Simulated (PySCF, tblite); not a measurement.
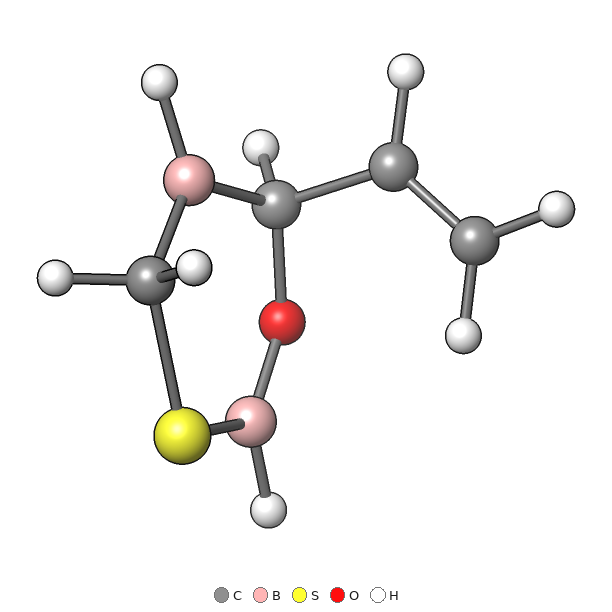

A ball-and-stick model of a molecule.

The computed structure is the end point of a GFN2-xTB optimisation. A GFN2-xTB frequency run at this geometry shows a minimum.

> What is the molecular formula?

C4H8B2OS, 16 atoms: 4 carbon, 8 hydrogen, 2 boron, 1 oxygen and 1 sulfur.

> Name functional groups in it.

Among them: alkene, B–H bond.

> Does it have rings?

Independent rings (smallest set): 1 of 6 members.

The parts below concern this one geometry. Atoms keep their numbers from picture to picture.

## Geometry

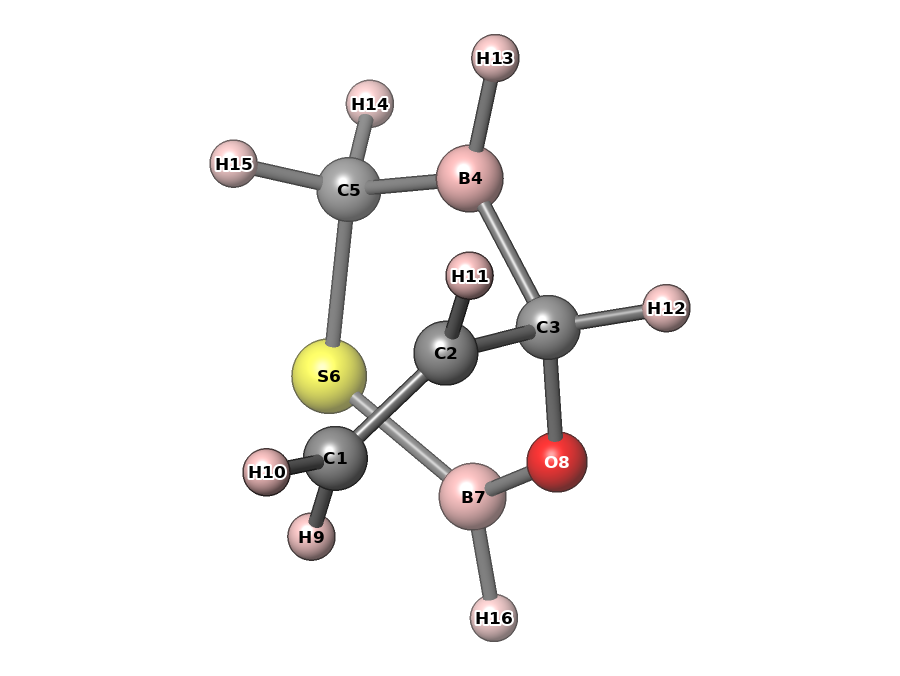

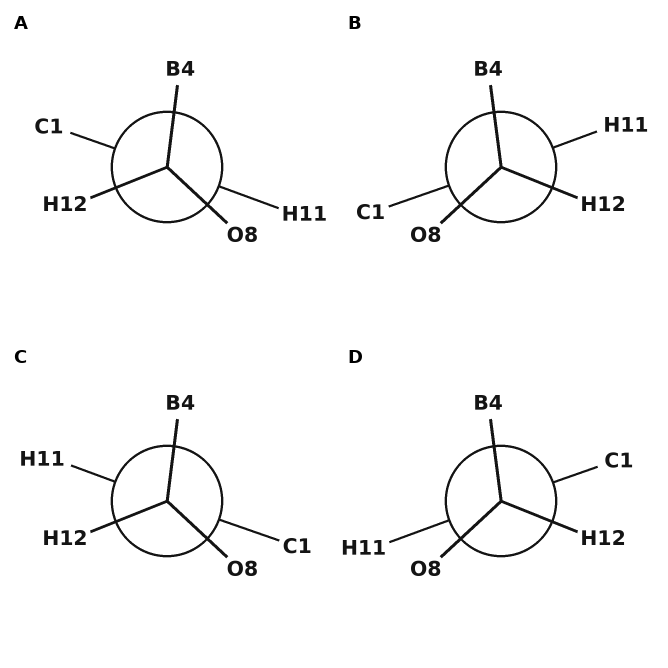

Atoms fade into the background with distance from the viewer. Bonds that would overlap in a projection are set slightly apart. A GFN2-xTB frequency run at this geometry shows a minimum.

> Which Newman projection shows the view along C3–C2, with C3 in front?

C. The torsion angle O8–C3–C2–C1 is −24°, synperiplanar.

## NMR shielding

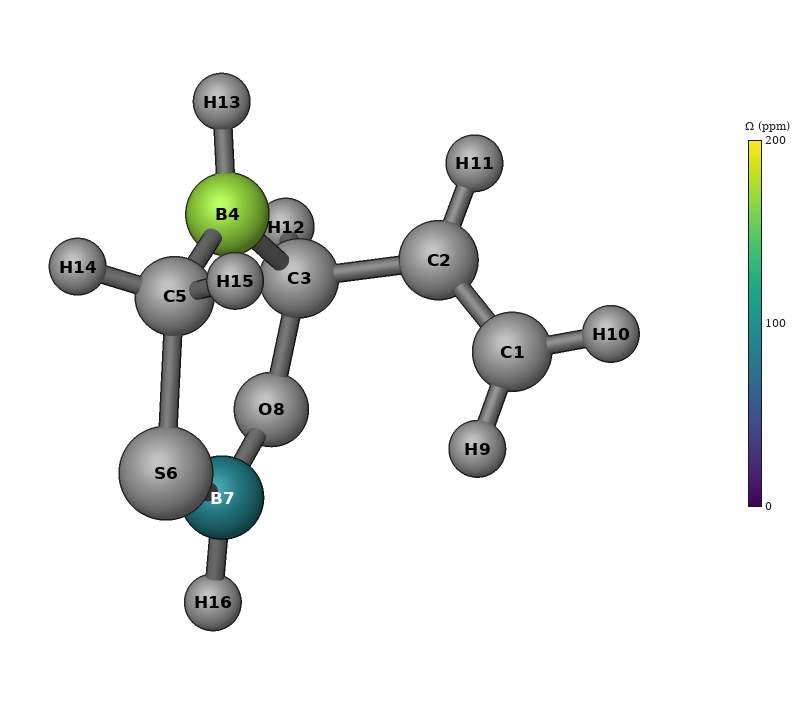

The B atoms are coloured by the span of their shielding tensor. A GFN2-xTB frequency run at this geometry shows a minimum. Level of theory: GIAO PBE0/pcSseg-1 NMR shielding, non-relativistic, gas phase (PySCF 2.14.0). Principal shieldings σ11 ≤ σ22 ≤ σ33, span Ω = σ33 − σ11, skew κ = 3(σiso − σ22)/Ω.

> Which B atom has the most anisotropic shielding?

B4, with a span of 169 ppm.

Give the shielding tensors of the B atoms.

```json
{"atom": "B4", "σ11": "−42.2", "σ22": "−0.8", "σ33": "126.3", "σiso": "27.8", "Ω": "168.5", "κ": "0.51"}
{"atom": "B7", "σ11": "16.7", "σ22": "62.2", "σ33": "105.0", "σiso": "61.3", "Ω": "88.3", "κ": "−0.03"}
```

Shieldings and span in ppm.

## Ring current

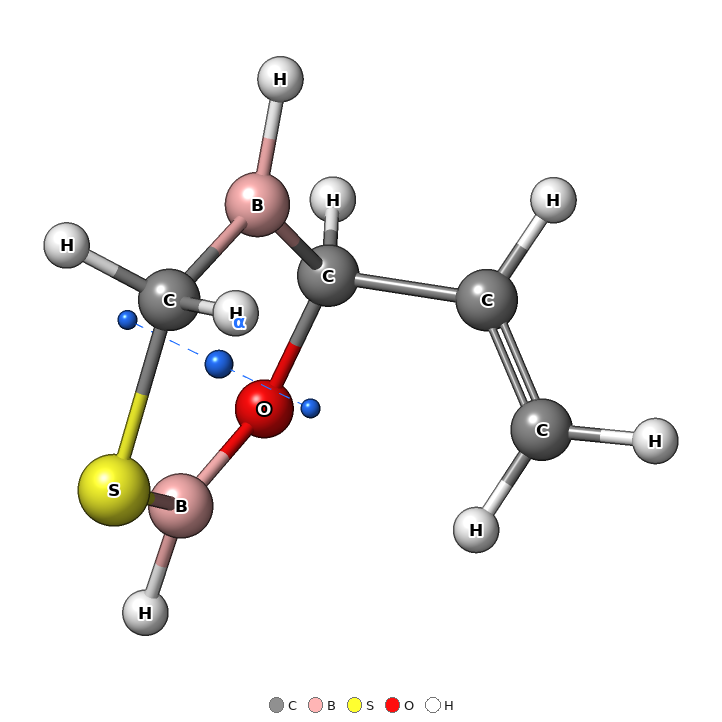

The small points mark where nucleus-independent chemical shifts (NICS) were computed: at the centre of each lettered ring and 1 Å above and below it. A GFN2-xTB frequency run at this geometry shows a minimum. Method: GIAO PBE0/pcSseg-1 NMR shielding, non-relativistic, gas phase (PySCF 2.14.0).

Give NICS(0), NICS(1) and the out-of-plane component NICS(1)zz for each ring (means of the two sides).

| ring | members | NICS(0) | NICS(1) | NICS(1)zz |
| --- | --- | --- | --- | --- |
| α | C2B2OS | 1.0 | −0.9 | 1.9 |

Values in ppm.

> What do the values say about the ring currents?

Ring α: weak, as in a non-aromatic ring. NICS is one index among several.

## Electronic properties

A GFN2-xTB frequency run at this geometry shows a minimum. Method: PBE0/def2-SVPD, gas phase (PySCF 2.14.0). Excitations: vertical, linear response.

What does the calculation give?

- dipole moment: 2.97 D
- HOMO energy (Kohn–Sham orbital): −7.13 eV
- LUMO energy (Kohn–Sham orbital): −1.74 eV
- HOMO–LUMO gap: 5.39 eV
- mean static polarisability: 94.4 bohr³
- lowest vertical singlet excitation: 4.26 eV
- its oscillator strength: 0.003
- brightest of the 8 lowest singlets: 6.47 eV
- its oscillator strength: 0.07

The geometry is semi-empirical. Around B such bond lengths and angles can be off by a tenth of an ångström or more and by several degrees, and values that hang on the shape move with them.

Wall time of the runs with 16 atoms in the input: PBE0/pcSseg-1 NMR shielding in PySCF, 39 s; TDDFT PBE0/def2-SVPD in PySCF, 64 s. They ran on one thread of Arm Neoverse V1. The hosts were shared, so the times are rough.
